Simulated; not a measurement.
# Structure: Mo₂CO₂ MXene bilayer

Mo₂CO₂ MXene bilayer; a = 3.077 Å in the plane. The picture shows the structure after relaxing cell and atoms with PBE with D3(BJ) dispersion.

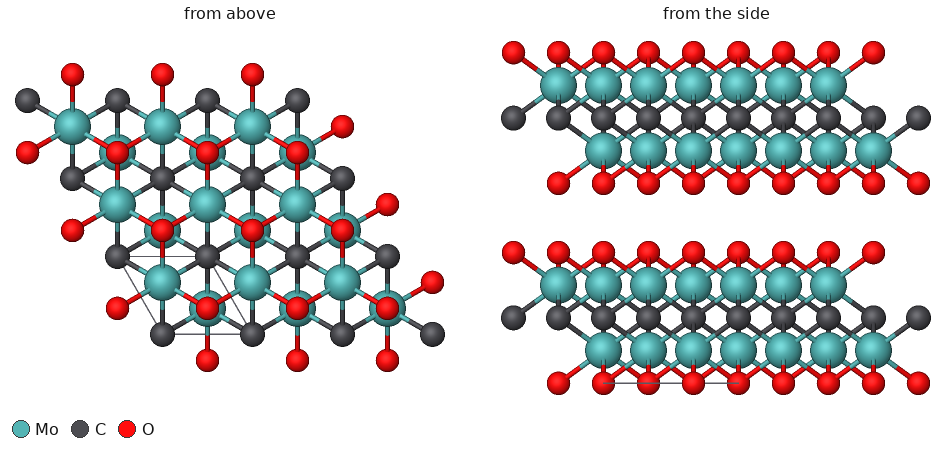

Two layers lie on one another. The gap between them, from the highest nuclei of one to the lowest of the next, measures 2.37 Å, and no bonds cross it. The closest atoms on its two sides are 2.96 Å apart. Around each Mo lie three C and three O, at the corners of an octahedron, 2.10 Å away. Seen from above, the upper and lower neighbours of Mo show at different places, turned by about 60°, which tells the octahedron from a prism.

Run time: 69 s on 4 threads of Intel Xeon Platinum 8488C (Sapphire Rapids), shared host (cell relaxation, PBE-D3(BJ), Mo2CO2, 10 atoms, k-mesh 12×12×1, cutoff 420 eV).
